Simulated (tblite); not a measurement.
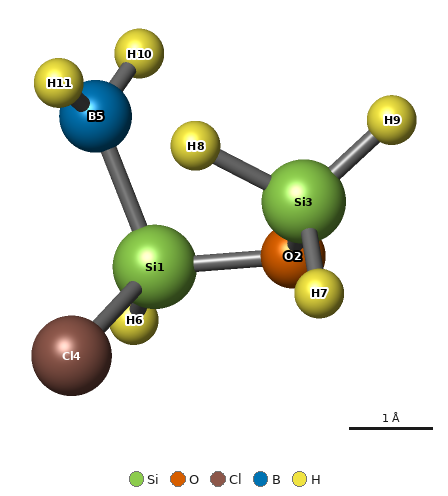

Figure 1. The structure as given in the input (ball-and-stick view, seen at a tilt; atoms are numbered from 1 in the order of the input). Bond lengths as drawn: B–H 1.18 Å, B–Si 1.95 Å, Cl–Si 2.09 Å, H–Si 1.44 to 1.50 Å and O–Si 1.71 Å.

# Geometry relaxation of BSi2H6ClO (part 1 of 2)

- system: BSi2H6ClO, SMILES B[SiH](Cl)O[SiH3]
- method: GFN2-xTB geometry optimisation, gas phase (tblite 0.8.0)

**The input**
```
{"job": {"kind": "relax", "xc": "GFN2-xTB", "basis": "xTB"}, "charge": 0, "multiplicity": 1}
Si    -1.193744    -0.045962    -0.517501
O      0.199378    -0.731007    -1.234641
Si     1.348642    -0.955759     0.015589
Cl    -1.857480    -1.201506     1.091661
B     -0.647559     1.679287     0.211878
H     -2.297560     0.110579    -1.462886
H      1.243285    -2.330651     0.444541
H      0.940492    -0.041630     1.126887
H      2.691983    -0.608462    -0.401488
H     -0.172730     2.426570    -0.575464
H     -0.288411     1.718584     1.331725
```

The first line tells a small driver script what to run in tblite; the rest is the geometry in Å.

Machine: 1 CPU thread, shared host.

Launch command:
```bash
OMP_NUM_THREADS=1 python <driver script> task.json out
```

**Output**
```
step      E/eV     max force
  0    -447.89185    2.323
  1    -448.02369    1.716
  2    -448.26451    1.779
  3    -448.33964    0.975
  4    -448.42801    0.654
  5    -448.46615    0.742
  6    -448.53564    0.751
  7    -448.58173    0.717
  8    -448.63636    0.553
  9    -448.67502    0.521
 10    -448.71495    0.667
 11    -448.75614    0.617
 12    -448.78327    0.353
 13    -448.79680    0.316
 14    -448.81280    0.313
 15    -448.83099    0.477
 16    -448.85042    0.522
 17    -448.87054    0.381
 18    -448.88595    0.302
 19    -448.89633    0.243
 20    -448.90375    0.205
 21    -448.90939    0.228
 22    -448.91560    0.232
 23    -448.92311    0.273
 24    -448.93094    0.275
 25    -448.93707    0.232
 26    -448.94162    0.233
 27    -448.94428    0.182
 28    -448.94833    0.149
 29    -448.95145    0.160
 30    -448.95539    0.201
 31    -448.95798    0.188
 32    -448.96034    0.155
 33    -448.96299    0.128
 34    -448.96594    0.191
 35    -448.96846    0.204
 36    -448.97069    0.156
 37    -448.97294    0.149
 38    -448.97523    0.189
 39    -448.97769    0.182
 40    -448.97984    0.136
 41    -448.98125    0.092
 42    -448.98208    0.113
 43    -448.98284    0.084
 44    -448.98347    0.057
 45    -448.98407    0.064
 46    -448.98489    0.065
 47    -448.98541    0.053
 48    -448.98560    0.024
 49    -448.98566    0.018
 50    -448.98572    0.022
 51    -448.98580    0.027
 52    -448.98591    0.031
 53    -448.98603    0.026
 54    -448.98613    0.021
 55    -448.98619    0.023
 56    -448.98623    0.023
 57    -448.98630    0.025
 58    -448.98645    0.045
 59    -448.98678    0.077
 60    -448.98742    0.111
 61    -448.98834    0.121
 62    -448.98926    0.072
 63    -448.98988    0.062
 64    -448.99017    0.067
 65    -448.99088    0.102
 66    -448.99217    0.157
 67    -448.99453    0.217
 68    -448.99710    0.161
 69    -448.99929    0.153
 70    -448.99753    0.293
 71    -448.99796    0.228
 72    -448.99977    0.173
 73    -449.00160    0.063
 74    -449.00222    0.111
 75    -449.00297    0.126
 76    -449.00466    0.094
 77    -449.00505    0.053
 78    -449.00555    0.054
 79    -449.00614    0.053
 80    -449.00668    0.054
 81    -449.00717    0.081
 82    -449.00758    0.081
 83    -449.00822    0.065
 84    -449.00882    0.058
 85    -449.00930    0.050
 86    -449.00968    0.056
 87    -449.00987    0.072
 88    -449.01014    0.048
 89    -449.01033    0.031
 90    -449.01082    0.053
 91    -449.01125    0.063
 92    -449.01178    0.063
 93    -449.01191    0.083
 94    -449.01209    0.026
 95    -449.01215    0.024
 96    -449.01221    0.020
 97    -449.01231    0.021
 98    -449.01247    0.028
 99    -449.01257    0.026
100    -449.01266    0.016
101    -449.01271    0.017
102    -449.01277    0.019
103    -449.01284    0.027
104    -449.01295    0.032
105    -449.01308    0.036
106    -449.01320    0.027
107    -449.01328    0.018
108    -449.01333    0.015
109    -449.01335    0.012
110    -449.01337    0.010
111    -449.01339    0.010
112    -449.01340    0.012
113    -449.01343    0.014
114    -449.01348    0.018
115    -449.01356    0.024
116    -449.01369    0.031
117    -449.01388    0.045
118    -449.01412    0.055
119    -449.01429    0.055
120    -449.01456    0.038
121    -449.01475    0.045
122    -449.01506    0.051
123    -449.01527    0.041
124    -449.01549    0.033
125    -449.01562    0.031
126    -449.01570    0.038
127    -449.01580    0.035
128    -449.01593    0.034
129    -449.01606    0.035
130    -449.01617    0.028
131    -449.01624    0.027
132    -449.01628    0.017
133    -449.01631    0.013
134    -449.01634    0.011
135    -449.01635    0.009
136    -449.01637    0.008
```

**Trajectory as extended XYZ (Å, eV, eV/Å), 29 frames, from step=0 to step=136**
```
11
Properties=species:S:1:pos:R:3:forces:R:3 step=0 energy=-447.89185
Si   -1.1937   -0.0460   -0.5175   -0.2710   0.0440  -0.1190
O     0.1994   -0.7310   -1.2346   -0.2950   0.4400   2.2620
Si    1.3486   -0.9558    0.0156   -0.5350   0.2550  -0.5380
Cl   -1.8575   -1.2015    1.0917    0.1050   0.0960  -0.7390
B    -0.6476    1.6793    0.2119    1.2300  -0.2790  -0.2380
H    -2.2976    0.1106   -1.4629    0.1580  -0.6330  -0.2960
H     1.2433   -2.3307    0.4445   -0.0570  -0.2350  -0.0100
H     0.9405   -0.0416    1.1269    0.5400  -0.4320  -0.3190
H     2.6920   -0.6085   -0.4015   -0.0550   0.0840  -0.3350
H    -0.1727    2.4266   -0.5755   -0.3470   0.1090   0.4560
H    -0.2884    1.7186    1.3317   -0.4730   0.5500  -0.1250
11
Properties=species:S:1:pos:R:3:forces:R:3 step=5 energy=-448.46615
Si   -1.2866    0.0177   -0.4851    0.1700  -0.0150  -0.1800
O     0.1258   -0.6850   -1.0119    0.2730  -0.1300   0.1300
Si    1.3723   -0.9837    0.0244   -0.4430   0.1610  -0.2340
Cl   -1.8730   -1.2120    0.9856   -0.4340  -0.2800   0.2040
B    -0.4981    1.6374    0.1979   -0.3400   0.6480   0.1250
H    -2.2767   -0.0193   -1.5486    0.0910  -0.2700  -0.2100
H     1.2385   -2.3580    0.4303    0.0600  -0.3620   0.0170
H     1.0479   -0.0899    1.1237    0.3310   0.0730   0.4140
H     2.6670   -0.5941   -0.4862    0.0290   0.0130  -0.3870
H    -0.1925    2.4881   -0.5382    0.2080   0.0360   0.0120
H    -0.3584    1.8188    1.3384    0.0560   0.1260   0.1100
11
Properties=species:S:1:pos:R:3:forces:R:3 step=10 energy=-448.71495
Si   -1.3152    0.0463   -0.4830   -0.2910   0.1990   0.3450
O     0.1016   -0.6705   -0.8937    0.0720   0.0730  -0.1690
Si    1.3729   -1.0005    0.0533    0.5190  -0.1990   0.3690
Cl   -2.0374   -1.2660    0.9392   -0.0820   0.3640  -0.2070
B    -0.5737    1.7678    0.2235   -0.1610  -0.3250  -0.0740
H    -2.1894   -0.1979   -1.6476    0.2800   0.0780   0.1720
H     1.2683   -2.4307    0.4029    0.0840   0.3550  -0.1020
H     1.2560   -0.1281    1.2465    0.1390  -0.2680  -0.1450
H     2.5897   -0.6031   -0.6707   -0.2930  -0.1310  -0.0330
H    -0.1198    2.5624   -0.5163   -0.1310  -0.1370   0.1240
H    -0.3868    1.9403    1.3762   -0.1350  -0.0090  -0.2790
11
Properties=species:S:1:pos:R:3:forces:R:3 step=15 energy=-448.83099
Si   -1.3493    0.0874   -0.4387    0.1780  -0.3980  -0.1940
O     0.1122   -0.6113   -0.7623   -0.0630   0.1330   0.2160
Si    1.4335   -1.0199    0.0896   -0.1120   0.1030  -0.1380
Cl   -2.2014   -1.2028    0.8755   -0.1480   0.1110   0.1770
B    -0.6502    1.7850    0.2160    0.0450   0.1060  -0.0030
H    -2.0453   -0.2822   -1.6692   -0.0360   0.2200  -0.0980
H     1.3161   -2.4370    0.3710    0.0420  -0.1580   0.0480
H     1.4557   -0.2250    1.3180    0.0940  -0.0380   0.0420
H     2.4876   -0.6428   -0.8291    0.2120  -0.0060  -0.0690
H    -0.1285    2.5581   -0.4793   -0.0870   0.0280  -0.3190
H    -0.4640    2.0107    1.3389   -0.1240  -0.1020   0.3380
11
Properties=species:S:1:pos:R:3:forces:R:3 step=20 energy=-448.90375
Si   -1.3553    0.0676   -0.4233   -0.0340   0.1920  -0.0640
O     0.1400   -0.5560   -0.6561   -0.0310  -0.1770   0.0660
Si    1.4953   -1.0299    0.0878    0.0930  -0.0670  -0.0150
Cl   -2.3501   -1.1032    0.8993   -0.0120   0.0020   0.0120
B    -0.6856    1.7890    0.2185   -0.1200   0.0320   0.0100
H    -1.9680   -0.2395   -1.7143   -0.0420   0.0250  -0.0260
H     1.3652   -2.4597    0.3618    0.0420   0.0100  -0.0460
H     1.6011   -0.3046    1.3605    0.1150  -0.0050  -0.1080
H     2.4879   -0.6794   -0.9272    0.0400  -0.0430   0.1610
H    -0.1962    2.5341   -0.5432   -0.0820  -0.0190   0.1330
H    -0.5682    2.0016    1.3666    0.0310   0.0500  -0.1230
11
Properties=species:S:1:pos:R:3:forces:R:3 step=25 energy=-448.93707
Si   -1.3833    0.0966   -0.4349    0.0510  -0.2090   0.0860
O     0.1156   -0.5732   -0.4717   -0.0180  -0.0240  -0.0060
Si    1.5532   -1.0643    0.0909   -0.1560  -0.0300   0.0310
Cl   -2.4881   -1.0254    0.8652    0.0380   0.0830  -0.1270
B    -0.7691    1.8256    0.2212    0.0190  -0.0120  -0.0440
H    -1.8964   -0.2582   -1.7691    0.0380   0.0700   0.1570
H     1.4267   -2.4955    0.3227    0.0210  -0.1190  -0.0200
H     1.8266   -0.3833    1.3584    0.0330   0.0620  -0.0640
H     2.4776   -0.7239   -0.9829    0.0490   0.0350   0.0130
H    -0.2538    2.5541   -0.5251   -0.0030   0.1590  -0.0900
H    -0.6427    2.0676    1.3556   -0.0710  -0.0140   0.0640
11
Properties=species:S:1:pos:R:3:forces:R:3 step=30 energy=-448.95539
Si   -1.3700    0.0880   -0.4146    0.1600   0.0540  -0.1090
O     0.1095   -0.6199   -0.4485    0.0340  -0.0700   0.0190
Si    1.5588   -1.0996    0.0943    0.0500   0.0620  -0.0510
Cl   -2.5194   -0.9882    0.8511   -0.0830  -0.0760   0.0600
B    -0.7855    1.8395    0.2109    0.0950   0.0390   0.0100
H    -1.8903   -0.2175   -1.7529    0.0280  -0.0140   0.0520
H     1.4522   -2.5389    0.3057    0.0070  -0.0030   0.0110
H     1.8843   -0.3748    1.3282   -0.0730  -0.0460  -0.0330
H     2.5084   -0.7304   -0.9592   -0.0970  -0.0360   0.0190
H    -0.2990    2.5950   -0.5394   -0.0900   0.0240   0.0670
H    -0.6827    2.0668    1.3547   -0.0310   0.0660  -0.0460
11
Properties=species:S:1:pos:R:3:forces:R:3 step=35 energy=-448.96846
Si   -1.3349    0.0912   -0.4032   -0.0540  -0.0400   0.0930
O     0.1114   -0.6693   -0.3733   -0.0060  -0.0460   0.0040
Si    1.5881   -1.1323    0.0981    0.0000  -0.0400  -0.0210
Cl   -2.5995   -0.9585    0.8162    0.1440   0.1170  -0.0860
B    -0.7864    1.8657    0.2088   -0.0900   0.0150   0.0380
H    -1.8377   -0.2288   -1.7414    0.0320   0.0040  -0.0280
H     1.4898   -2.5748    0.2864    0.0290  -0.0090   0.0420
H     1.9637   -0.4090    1.3144   -0.0630  -0.0270   0.0250
H     2.4767   -0.7526   -0.9942    0.0200   0.0050  -0.0730
H    -0.3580    2.6633   -0.5287   -0.0230  -0.0100  -0.0280
H    -0.7469    2.1251    1.3471    0.0120   0.0310   0.0350
11
Properties=species:S:1:pos:R:3:forces:R:3 step=40 energy=-448.97984
Si   -1.2917    0.0912   -0.3764    0.0290   0.0940  -0.0940
O     0.1133   -0.7342   -0.2708   -0.0490   0.0150  -0.0100
Si    1.6279   -1.1762    0.0863   -0.0190  -0.0690   0.0130
Cl   -2.6609   -0.8667    0.7683   -0.0080  -0.0620   0.1000
B    -0.8347    1.8988    0.2177    0.0360   0.0250   0.0160
H    -1.7504   -0.2170   -1.7358    0.0610   0.0020  -0.0320
H     1.5536   -2.6194    0.2807    0.0300  -0.0230   0.0020
H     2.0430   -0.4740    1.3014   -0.0130   0.0170  -0.0030
H     2.4488   -0.7861   -1.0584   -0.0150   0.0070   0.0010
H    -0.4555    2.7119   -0.5314   -0.0370  -0.0150  -0.0220
H    -0.8270    2.1917    1.3487   -0.0160   0.0080   0.0300
11
Properties=species:S:1:pos:R:3:forces:R:3 step=45 energy=-448.98407
Si   -1.2823    0.1005   -0.3834    0.0020  -0.0090   0.0500
O     0.1071   -0.7517   -0.2826    0.0160   0.0080  -0.0180
Si    1.6222   -1.1907    0.0837   -0.0190   0.0480  -0.0050
Cl   -2.6387   -0.8688    0.7823    0.0320   0.0080   0.0140
B    -0.8291    1.9072    0.2251   -0.0180  -0.0140  -0.0260
H    -1.7387   -0.2084   -1.7422    0.0270   0.0150  -0.0340
H     1.5642   -2.6325    0.2872    0.0130  -0.0230  -0.0100
H     2.0185   -0.4701    1.2959   -0.0010  -0.0120  -0.0100
H     2.4486   -0.7856   -1.0559   -0.0430  -0.0300   0.0360
H    -0.4757    2.7200   -0.5380   -0.0170   0.0040   0.0390
H    -0.8299    2.2001    1.3581    0.0080   0.0040  -0.0370
11
Properties=species:S:1:pos:R:3:forces:R:3 step=50 energy=-448.98572
Si   -1.2740    0.1010   -0.3790   -0.0060  -0.0050  -0.0100
O     0.1070   -0.7633   -0.2835    0.0000   0.0010   0.0050
Si    1.6208   -1.2002    0.0846    0.0040  -0.0100   0.0120
Cl   -2.6319   -0.8576    0.7906    0.0150  -0.0060   0.0010
B    -0.8375    1.9114    0.2249   -0.0030   0.0040  -0.0030
H    -1.7132   -0.1961   -1.7477   -0.0050   0.0050   0.0020
H     1.5804   -2.6445    0.2859   -0.0120   0.0080  -0.0050
H     2.0183   -0.4771    1.2930    0.0030  -0.0030   0.0150
H     2.4371   -0.7961   -1.0579    0.0100  -0.0070  -0.0140
H    -0.5009    2.7315   -0.5356   -0.0080   0.0180  -0.0080
H    -0.8397    2.2111    1.3549    0.0020  -0.0060   0.0040
11
Properties=species:S:1:pos:R:3:forces:R:3 step=55 energy=-448.98619
Si   -1.2716    0.1014   -0.3826    0.0030   0.0090   0.0020
O     0.1083   -0.7647   -0.2891    0.0090   0.0180  -0.0110
Si    1.6206   -1.2003    0.0875    0.0030   0.0030  -0.0090
Cl   -2.6135   -0.8643    0.7989   -0.0020  -0.0010  -0.0060
B    -0.8378    1.9134    0.2209   -0.0050   0.0020   0.0010
H    -1.7184   -0.1872   -1.7505   -0.0020  -0.0120   0.0060
H     1.5734   -2.6441    0.2846   -0.0040  -0.0100   0.0080
H     2.0104   -0.4771    1.2995    0.0050  -0.0120  -0.0070
H     2.4422   -0.8030   -1.0553   -0.0010  -0.0010   0.0140
H    -0.5121    2.7412   -0.5369   -0.0130   0.0010   0.0010
H    -0.8351    2.2047    1.3532    0.0060   0.0040   0.0010
11
Properties=species:S:1:pos:R:3:forces:R:3 step=60 energy=-448.98742
Si   -1.2657    0.1116   -0.3871    0.0200  -0.0420   0.0100
O     0.1287   -0.7336   -0.3109    0.0230   0.0210   0.0200
Si    1.6249   -1.2068    0.0907   -0.0870  -0.0640   0.0260
Cl   -2.5850   -0.8770    0.8013   -0.0100   0.0010   0.0140
B    -0.8539    1.9271    0.2149    0.0370   0.0240   0.0310
H    -1.7230   -0.1929   -1.7454   -0.0080  -0.0050  -0.0420
H     1.5520   -2.6531    0.2906   -0.0080   0.0530  -0.0100
H     2.0148   -0.5023    1.3135    0.0030   0.0020  -0.0160
H     2.4504   -0.8230   -1.0486    0.0630   0.0110  -0.0250
H    -0.5575    2.7690   -0.5406   -0.0320  -0.0160   0.0130
H    -0.8195    2.2011    1.3520   -0.0020   0.0160  -0.0200
```

Cost: the GFN2-xTB geometry optimisation behind this (11 atoms in its input) took 1.9 s of wall time on one thread of AMD EPYC 9R45. The machine was shared, so the time is rough.
